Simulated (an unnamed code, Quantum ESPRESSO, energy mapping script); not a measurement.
# Spin model of MnI2 monolayer from collinear orders

Wanted: the magnetic order of MnI2 monolayer, its couplings and an estimate of its ordering temperature, by PBE+U (4.4 eV), QE, GBRV.

Program: Quantum ESPRESSO 7.5. Level of theory: PBE with U = 4.4 eV on Mn d, ortho-atomic projectors; plane waves, U on orthogonalised atomic orbitals unless named otherwise, collinear spin, no spin–orbit coupling. Results are calculated unless marked as measured.

### Step 1. Starting point

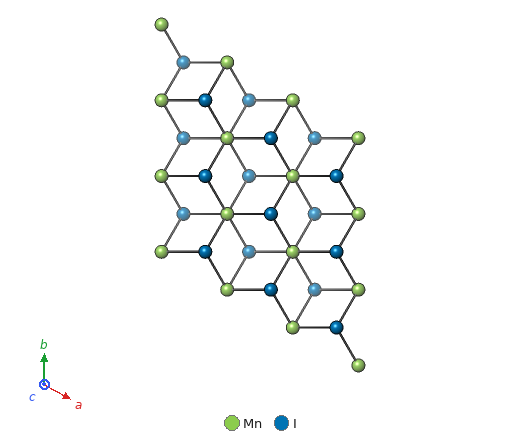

Start, viewed from above; manganese green, iodine blue. 3×3×1 cells are drawn. Some periodic images of atoms are drawn too.

The cell holds 3 atoms: 1 Mn and 2 I. Its edges and angles: a = 4.160 Å, b = 4.160 Å, c = 18.410 Å, α = 90.0°, β = 90.0°, γ = 120.0°. It derives from MnI2. one layer cut from the bulk crystal, unrelaxed, 15 A of vacuum. Vacuum lies along c.

A Hubbard U penalises fractional filling of the shell. It raises the cost of virtual hops to the neighbours, so couplings that rest on such hops usually weaken. These runs use Quantum ESPRESSO.

### Step 2. A first run with parallel moments

One run in the crystal's own cell, under PBE with U = 3.2 eV on Mn d, ortho-atomic projectors, Quantum ESPRESSO with GBRV potentials, shows which elements keep a moment. Transition or f elements with 0.3 μB or more enter the spin model; moments induced on other atoms do not.

Contents of pw.in:

```
&control
  calculation = 'scf'
  prefix = 'pw'
  outdir = './tmp/'
  pseudo_dir = './pseudo/'
  verbosity = 'low'
/
&system
  ibrav = 0
  nat = 3
  ntyp = 2
  ecutwfc = 45
  ecutrho = 360
  nbnd = 25
  occupations = 'smearing'
  smearing = 'fd'
  degauss = 0.00367493
  nspin = 2
  starting_magnetization(1) = 0.3000
/
&electrons
  conv_thr = 7.5e-09
  electron_maxstep = 120
  mixing_beta = 0.3
  mixing_mode = 'plain'
/
ATOMIC_SPECIES
  Mn 54.9380 Mn.upf
  I 126.9045 I.upf
CELL_PARAMETERS angstrom
  4.16000019 0.00000000 0.00000000
  -2.08000009 3.60266584 0.00000000
  0.00000000 0.00000000 18.41000000
ATOMIC_POSITIONS crystal
  Mn 0.00000000 0.00000000 0.50000000
  I 0.66666667 0.33333333 0.59261300
  I 0.33333333 0.66666667 0.40738700
K_POINTS automatic
  6 6 1 0 0 0
HUBBARD {ortho-atomic}
U Mn-3d 3.2
```

The run is started by

```bash
$ OMP_NUM_THREADS=1 mpirun -n 8 pw.x -nk 8 -in pw.in > pw.out
```

What it wrote:

```text
Program PWSCF v.7.5 starts
[...]
unit-cell volume          =    1861.9487 (a.u.)^3
     number of atoms/cell      =            3
[...]
number of electrons       =        29.00
     number of Kohn-Sham states=           25
     kinetic-energy cutoff     =      45.0000  Ry
     charge density cutoff     =     360.0000  Ry
     scf convergence threshold =      7.5E-09
[...]
Exchange-correlation= SLA  PW   PBE  PBE
[...]
Hubbard projectors: ortho-atomic
     Hubbard parameters of DFT+U (Dudarev formulation) in eV:
[...]
atomic species   magnetization
[...]
12 Sym. Ops., with inversion, found
[...]
number of k points=     7  Fermi-Dirac smearing, width (Ry)=  0.0037
[...]
Number of occupied Hubbard levels =    5.0000
     Atomic wfc used for Hubbard projectors are orthogonalized
[...]
iteration #  1     ecut=    45.00 Ry     beta= 0.30
[...]
Number of occupied Hubbard levels =    5.1233
[...]
total energy              =    -342.52983775 Ry
     estimated scf accuracy    <       0.20243396 Ry
     total magnetization       =     5.00 Bohr mag/cell
     absolute magnetization    =     5.00 Bohr mag/cell
     iteration #  2     ecut=    45.00 Ry     beta= 0.30
[...]
total energy              =    -342.56479066 Ry
     estimated scf accuracy    <       0.02383077 Ry
     total magnetization       =     5.00 Bohr mag/cell
     absolute magnetization    =     5.00 Bohr mag/cell
     iteration #  3     ecut=    45.00 Ry     beta= 0.30
[...]
total energy              =    -342.57114752 Ry
     estimated scf accuracy    <       0.00763821 Ry
     total magnetization       =     5.00 Bohr mag/cell
     absolute magnetization    =     5.00 Bohr mag/cell
[...]
total energy              =    -342.57400656 Ry
[...]
iteration # 10     ecut=    45.00 Ry     beta= 0.30
[...]
total energy              =    -342.57400671 Ry
     estimated scf accuracy    <       0.00000001 Ry
     total magnetization       =     5.00 Bohr mag/cell
     absolute magnetization    =     5.00 Bohr mag/cell
     iteration # 11     ecut=    45.00 Ry     beta= 0.30
[...]
Magnetic moment per site  (integrated on atomic sphere of radius R)
     atom   1 (R=0.292)  charge= 13.5361  magn=  4.6325
     atom   2 (R=0.292)  charge=  4.7329  magn=  0.0509
     atom   3 (R=0.292)  charge=  4.7329  magn=  0.0509
     End of self-consistent calculation
     =================== HUBBARD OCCUPATIONS ===================
     ------------------------ ATOM    1 ------------------------
     Tr[ns(  1)] (up, down, total) =   4.99079  0.26876  5.25955
     Atomic magnetic moment for atom   1 =   4.72203
     SPIN  1
     eigenvalues:
       0.998  0.998  0.998  0.998  0.998
     eigenvectors (columns):
      -0.000  0.000  0.000  0.000  1.000
      -0.154 -0.615 -0.669  0.388  0.000
[...]
occupation matrix ns (before diag.):
[...]
SPIN  2
     eigenvalues:
[...]
eigenvectors (columns):
[...]
occupation matrix ns (before diag.):
[...]
0.000 -0.000 -0.043  0.047 -0.000
       0.000 -0.043  0.000 -0.000  0.047
     Number of occupied Hubbard levels =    5.2596
 ------ SPIN UP ------------
          k = 0.0000 0.0000 0.0000 (  9573 PWs)   bands (ev):
   -83.8303 -52.5560 -52.5560 -52.5476 -14.4154 -13.9014  -6.8324  -6.7731
    -6.7731  -6.3831  -6.3831  -5.1975  -3.2827  -2.5485  -2.5485  -2.0393
    -2.0393   1.2749   2.3398   3.3420   3.4561   4.2237   4.2237   4.4416
     5.5752
          k = 0.0000 0.1925 0.0000 (  9549 PWs)   bands (ev):
[...]
5.4209
          k = 0.0000 0.3849 0.0000 (  9484 PWs)   bands (ev):
[...]
5.5029
          k = 0.0000-0.5774 0.0000 (  9466 PWs)   bands (ev):
[...]
------ SPIN DOWN ----------
[...]
k = 0.0000-0.5774 0.0000 (  9466 PWs)   bands (ev):
[...]
k = 0.1667 0.4811 0.0000 (  9500 PWs)   bands (ev):
[...]
6.3366
          k = 0.3333 0.5774 0.0000 (  9504 PWs)   bands (ev):
[...]
-4.8470  -4.3232  -3.5093  -3.5093   1.0862   1.2297   1.2297   1.3660
     1.3660   2.7372   4.3518   4.3518   5.8050   6.0332   6.3346   6.3346
     6.5209
     the Fermi energy is    -0.8296 ev
!    total energy              =    -342.57400677 Ry
     estimated scf accuracy    <          8.3E-10 Ry
     smearing contrib. (-TS)   =      -0.00000000 Ry
     internal energy E=F+TS    =    -342.57400677 Ry
     The total energy is F=E-TS. E is the sum of the following terms:
     one-electron contribution =    -814.84702266 Ry
     hartree contribution      =     408.41663578 Ry
     xc contribution           =    -123.51718333 Ry
     ewald contribution        =     187.34377479 Ry
     Hubbard energy            =       0.02978866 Ry
     total magnetization       =     5.00 Bohr mag/cell
     absolute magnetization    =     5.00 Bohr mag/cell
     convergence has been achieved in  11 iterations
=------------------------------------------------------------------------------=
   JOB DONE.
=------------------------------------------------------------------------------=
```

It took 26 s on 8 MPI ranks of Arm Neoverse V1, shared host; peak memory 1.5 GiB; 3.4 min of CPU time.

Spin moment in the sphere by atom:

```tsv
atom	spin moment in the sphere (μB)
Mn1	4.63
I2	0.05
I3	0.05
```

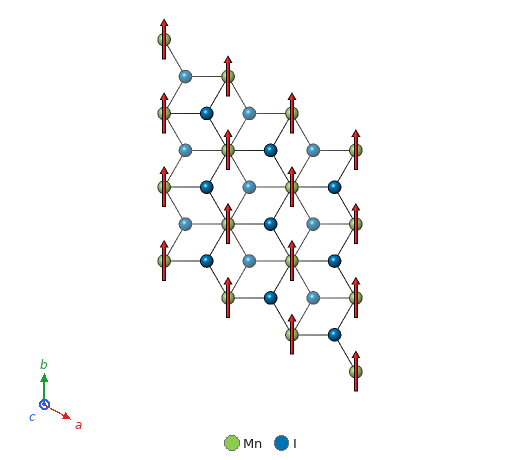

Spin moment in the sphere as arrows, the longest 4.63 μB. Up and down stand for the sign. Arrows give size and sign along the axis of quantisation, drawn up and down the page. 3×3×1 cells are drawn. Some periodic images of atoms are drawn too.

The run ends ferromagnetic; Mn carries the moments.

### Step 3. Order 1: parallel, cell A of 6 atoms

The parallel order is the zero of energy for this cell and mesh.

The potential files are GBRV's for PBE; pw.x takes the functional from them.

Contents of pw.in:

```
&control
  calculation = 'scf'
  prefix = 'pw'
  outdir = './tmp/'
  pseudo_dir = './pseudo/'
  verbosity = 'low'
/
&system
  ibrav = 0
  nat = 6
  ntyp = 2
  ecutwfc = 45
  ecutrho = 360
  nbnd = 46
  occupations = 'smearing'
  smearing = 'fd'
  degauss = 0.00367493
  nspin = 2
  starting_magnetization(1) = 0.3000
/
&electrons
  conv_thr = 1.5e-08
  electron_maxstep = 120
  mixing_beta = 0.3
  mixing_mode = 'plain'
/
ATOMIC_SPECIES
  Mn 54.9380 Mn.upf
  I 126.9045 I.upf
CELL_PARAMETERS angstrom
  4.16000019 0.00000000 0.00000000
  -4.16000018 7.20533168 0.00000000
  0.00000000 0.00000000 18.41000000
ATOMIC_POSITIONS crystal
  Mn 0.00000000 0.00000000 0.50000000
  Mn 0.00000000 0.50000000 0.50000000
  I 0.66666667 0.16666667 0.59261300
  I 0.66666667 0.66666667 0.59261300
  I 0.33333333 0.33333333 0.40738700
  I 0.33333333 0.83333333 0.40738700
K_POINTS automatic
  6 3 1 0 0 0
HUBBARD {ortho-atomic}
U Mn-3d 4.4
```

The run is started by

```bash
$ OMP_NUM_THREADS=1 mpirun -n 8 pw.x -nk 4 -in pw.in > pw.out
```

What it wrote:

```text
[banner, memory and clock lines left out]
Program PWSCF v.7.5 starts
[...]
unit-cell volume          =    3723.8975 (a.u.)^3
     number of atoms/cell      =            6
[...]
number of electrons       =        58.00
     number of Kohn-Sham states=           46
     kinetic-energy cutoff     =      45.0000  Ry
     charge density cutoff     =     360.0000  Ry
     scf convergence threshold =      1.5E-08
[...]
Exchange-correlation= SLA  PW   PBE  PBE
[...]
Hubbard projectors: ortho-atomic
     Hubbard parameters of DFT+U (Dudarev formulation) in eV:
[...]
atomic species   magnetization
[...]
4 Sym. Ops., with inversion, found
[...]
number of k points=     8  Fermi-Dirac smearing, width (Ry)=  0.0037
[...]
Number of occupied Hubbard levels =   10.0000
     Atomic wfc used for Hubbard projectors are orthogonalized
[...]
iteration #  1     ecut=    45.00 Ry     beta= 0.30
[...]
Number of occupied Hubbard levels =   10.2168
[...]
total energy              =    -685.04337033 Ry
     estimated scf accuracy    <       0.40390744 Ry
     total magnetization       =    10.00 Bohr mag/cell
     absolute magnetization    =    10.00 Bohr mag/cell
     iteration #  2     ecut=    45.00 Ry     beta= 0.30
[...]
total energy              =    -685.10821347 Ry
     estimated scf accuracy    <       0.05045556 Ry
     total magnetization       =    10.00 Bohr mag/cell
     absolute magnetization    =    10.00 Bohr mag/cell
     iteration #  3     ecut=    45.00 Ry     beta= 0.30
[...]
total energy              =    -685.12176691 Ry
     estimated scf accuracy    <       0.01544513 Ry
     total magnetization       =    10.00 Bohr mag/cell
     absolute magnetization    =    10.00 Bohr mag/cell
     iteration #  4     ecut=    45.00 Ry     beta= 0.30
[...]
total energy              =    -685.12661209 Ry
     estimated scf accuracy    <       0.00506903 Ry
     total magnetization       =    10.00 Bohr mag/cell
     absolute magnetization    =    10.00 Bohr mag/cell
     iteration #  5     ecut=    45.00 Ry     beta= 0.30
[...]
total energy              =    -685.12707132 Ry
     estimated scf accuracy    <       0.00012212 Ry
     total magnetization       =    10.00 Bohr mag/cell
     absolute magnetization    =    10.01 Bohr mag/cell
     iteration #  6     ecut=    45.00 Ry     beta= 0.30
[...]
total energy              =    -685.12712323 Ry
     estimated scf accuracy    <       0.00011894 Ry
     total magnetization       =    10.00 Bohr mag/cell
     absolute magnetization    =    10.01 Bohr mag/cell
     iteration #  7     ecut=    45.00 Ry     beta= 0.30
[...]
total energy              =    -685.12715769 Ry
     estimated scf accuracy    <       0.00000414 Ry
     total magnetization       =    10.00 Bohr mag/cell
     absolute magnetization    =    10.01 Bohr mag/cell
     iteration #  8     ecut=    45.00 Ry     beta= 0.30
[...]
total energy              =    -685.12716031 Ry
     estimated scf accuracy    <       0.00000108 Ry
     total magnetization       =    10.00 Bohr mag/cell
     absolute magnetization    =    10.01 Bohr mag/cell
     iteration #  9     ecut=    45.00 Ry     beta= 0.30
[...]
total energy              =    -685.12716105 Ry
     estimated scf accuracy    <       0.00000098 Ry
     total magnetization       =    10.00 Bohr mag/cell
     absolute magnetization    =    10.01 Bohr mag/cell
     iteration # 10     ecut=    45.00 Ry     beta= 0.30
[...]
total energy              =    -685.12716128 Ry
     estimated scf accuracy    <       0.00000006 Ry
     total magnetization       =    10.00 Bohr mag/cell
     absolute magnetization    =    10.01 Bohr mag/cell
     iteration # 11     ecut=    45.00 Ry     beta= 0.30
[...]
Magnetic moment per site  (integrated on atomic sphere of radius R)
     atom   1 (R=0.292)  charge= 13.5207  magn=  4.6733
     atom   2 (R=0.292)  charge= 13.5207  magn=  4.6733
     atom   3 (R=0.292)  charge=  4.7376  magn=  0.0361
     atom   4 (R=0.292)  charge=  4.7376  magn=  0.0361
     atom   5 (R=0.292)  charge=  4.7376  magn=  0.0361
     atom   6 (R=0.292)  charge=  4.7376  magn=  0.0361
     End of self-consistent calculation
     =================== HUBBARD OCCUPATIONS ===================
     ------------------------ ATOM    1 ------------------------
     Tr[ns(  1)] (up, down, total) =   4.99231  0.23066  5.22297
     Atomic magnetic moment for atom   1 =   4.76165
     SPIN  1
     eigenvalues:
       0.998  0.998  0.999  0.999  0.999
     eigenvectors (columns):
      -0.000  0.000  0.000  0.000  1.000
      -0.111 -0.675 -0.435 -0.586  0.000
      -0.675  0.111 -0.586  0.434  0.000
       0.720 -0.119 -0.549  0.407  0.000
       0.119  0.720 -0.407 -0.549  0.000
     occupation matrix ns (before diag.):
       0.999  0.000 -0.000  0.000  0.000
       0.000  0.998  0.000 -0.000  0.000
      -0.000  0.000  0.998  0.000  0.000
       0.000 -0.000  0.000  0.998 -0.000
[...]
SPIN  2
     eigenvalues:
[...]
eigenvectors (columns):
[...]
occupation matrix ns (before diag.):
[...]
------------------------ ATOM    2 ------------------------
     Tr[ns(  2)] (up, down, total) =   4.99231  0.23066  5.22297
     Atomic magnetic moment for atom   2 =   4.76165
     SPIN  1
     eigenvalues:
[...]
eigenvectors (columns):
[...]
occupation matrix ns (before diag.):
[...]
SPIN  2
     eigenvalues:
[...]
eigenvectors (columns):
[...]
occupation matrix ns (before diag.):
       0.014  0.000  0.000  0.000 -0.000
       0.000  0.068 -0.000 -0.000 -0.037
       0.000 -0.000  0.068 -0.037  0.000
       0.000 -0.000 -0.037  0.040 -0.000
      -0.000 -0.037  0.000 -0.000  0.040
     Number of occupied Hubbard levels =   10.4459
 ------ SPIN UP ------------
          k = 0.0000 0.0000 0.0000 ( 19039 PWs)   bands (ev):
   -84.0323 -84.0322 -52.7546 -52.7539 -52.7537 -52.7537 -52.7458 -52.7457
   -14.4125 -13.8921 -13.7417 -13.7331  -7.5172  -7.4844  -7.4844  -7.4575
    -7.4175  -7.2757  -7.1517  -7.1517  -7.0258  -6.9959  -5.7539  -5.4000
    -5.3546  -3.9471  -3.6779  -3.2768  -2.6474  -2.5462  -2.5462  -2.3556
    -2.1015  -2.1015   0.8348   1.2475   2.3122   2.8223   3.3482   3.4665
     3.9325   3.9356   4.1777   4.1777   4.4442   4.8108
          k = 0.0000 0.1925 0.0000 ( 19033 PWs)   bands (ev):
   -84.0323 -84.0322 -52.7543 -52.7539 -52.7538 -52.7537 -52.7458 -52.7457
   -14.2749 -13.9625 -13.8390 -13.7386  -7.4734  -7.4455  -7.4423  -7.4091
    -7.3653  -7.2692  -7.1845  -7.1629  -7.1534  -7.0913  -5.5845  -5.3774
    -4.7709  -3.8386  -3.5065  -3.4238  -3.1424  -2.8696  -2.8686  -2.7626
    -2.2927  -2.1615   1.2789   1.8576   2.9062   2.9553   3.5400   3.6576
     3.8347   4.0471   4.4021   4.6069   4.6769   4.8884
          k = 0.1667 0.0962 0.0000 ( 19049 PWs)   bands (ev):
[...]
3.9913   4.0471   4.5997   4.6069   4.6501   4.9421
          k = 0.1667 0.2887 0.0000 ( 18958 PWs)   bands (ev):
[...]
4.2844   4.2844   4.4870   4.4871   4.9473   4.9473
          k = 0.3333 0.1925 0.0000 ( 18984 PWs)   bands (ev):
[...]
4.4020   4.5997   4.6501   4.6768   4.8884   5.1115
          k = 0.3333-0.0000 0.0000 ( 18983 PWs)   bands (ev):
[...]
4.2844   4.4870   4.9473   5.1335   5.3069   5.4385
          k =-0.5000-0.2887 0.0000 ( 18932 PWs)   bands (ev):
[...]
3.9356   3.9356   4.8108   4.8108   5.8454   5.8455
          k =-0.5000-0.0962 0.0000 ( 19000 PWs)   bands (ev):
[...]
4.5997   4.5997   4.6501   4.6501   5.3380   5.3380
 ------ SPIN DOWN ----------
          k = 0.0000 0.0000 0.0000 ( 19039 PWs)   bands (ev):
[...]
4.3133   4.6857   4.7568   4.9561   4.9561   5.4954
          k = 0.0000 0.1925 0.0000 ( 19033 PWs)   bands (ev):
[...]
4.3316   4.4205   4.4649   5.1714   5.2152   5.4405
          k = 0.1667 0.0962 0.0000 ( 19049 PWs)   bands (ev):
[...]
4.4205   4.4645   5.1168   5.1713   5.1828   5.4405
          k = 0.1667 0.2887 0.0000 ( 18958 PWs)   bands (ev):
[...]
4.6606   4.6606   4.8267   4.8267   5.3668   5.3670
          k = 0.3333 0.1925 0.0000 ( 18984 PWs)   bands (ev):
[...]
4.4649   5.1168   5.1828   5.2152   5.4245   5.5368
          k = 0.3333-0.0000 0.0000 ( 18983 PWs)   bands (ev):
[...]
4.6606   4.8267   5.3661   5.4687   5.5685   5.8017
          k =-0.5000-0.2887 0.0000 ( 18932 PWs)   bands (ev):
[...]
4.7567   4.7567   5.4954   5.4954   5.9072   5.9072
          k =-0.5000-0.0962 0.0000 ( 19000 PWs)   bands (ev):
   -78.8328 -78.8328 -47.6690 -47.6690 -47.6683 -47.6683 -47.6572 -47.6572
   -13.7098 -13.7098 -13.5635 -13.5635  -5.5767  -5.5766  -5.0442  -5.0442
    -4.1959  -4.1959  -3.8581  -3.8581  -3.5781  -3.5781  -3.3057  -3.3057
     1.2868   1.2868   1.4867   1.4867   1.6248   1.6248   1.8478   1.8478
     1.9023   1.9023   2.5638   2.5638   3.9166   3.9166   4.4645   4.4645
     5.1168   5.1168   5.1829   5.1829   5.5368   5.5368
     the Fermi energy is    -0.6974 ev
!    total energy              =    -685.12716139 Ry
     estimated scf accuracy    <          3.6E-09 Ry
     smearing contrib. (-TS)   =      -0.00000000 Ry
     internal energy E=F+TS    =    -685.12716139 Ry
     The total energy is F=E-TS. E is the sum of the following terms:
     one-electron contribution =   -1629.32863279 Ry
     hartree contribution      =     816.48262306 Ry
     xc contribution           =    -247.03987817 Ry
     ewald contribution        =     374.68754958 Ry
     Hubbard energy            =       0.07117694 Ry
     total magnetization       =    10.00 Bohr mag/cell
     absolute magnetization    =    10.01 Bohr mag/cell
     convergence has been achieved in  11 iterations
```

Wall time 73 s (8 MPI ranks); peak memory 3.1 GiB.

Spin moment in the sphere by atom:

```tsv
atom	spin moment in the sphere (μB)
Mn1	4.67
Mn2	4.67
I3	0.04
I4	0.04
I5	0.04
I6	0.04
```

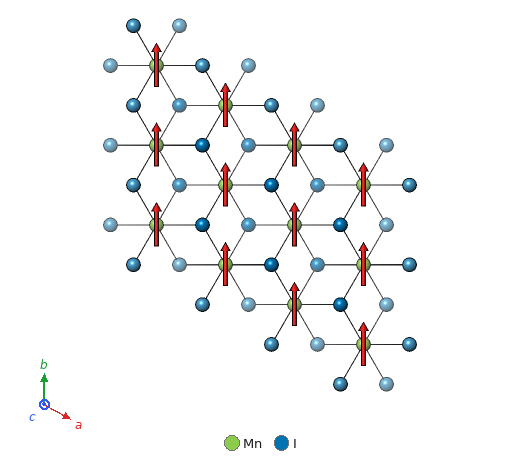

Spin moment in the sphere as arrows, the longest 4.67 μB. Up and down stand for the sign. Arrows give size and sign along the axis of quantisation, drawn up and down the page. 3×1×1 cells are drawn. Some periodic images of atoms are drawn too.

The run ends ferromagnetic.

(Continued in part 2 of 2.)

[Logs and program files are shortened in this print: banners, set-up blocks, solver, clock and traceback lines can be left out without a mark of their own.]

[Logs are printed without paths, hosts, clocks, repeated set-up lines and the standing remarks that a program may print on its own settings, such as how far it seeks lower states.]

[Hosts, paths, dates, database ids (printed as entryN), source tags and the programs' standing remarks are cut or masked in the printed files.]

[Where a cell is said to come from a database of computed structures, the database is the Materials Project.]
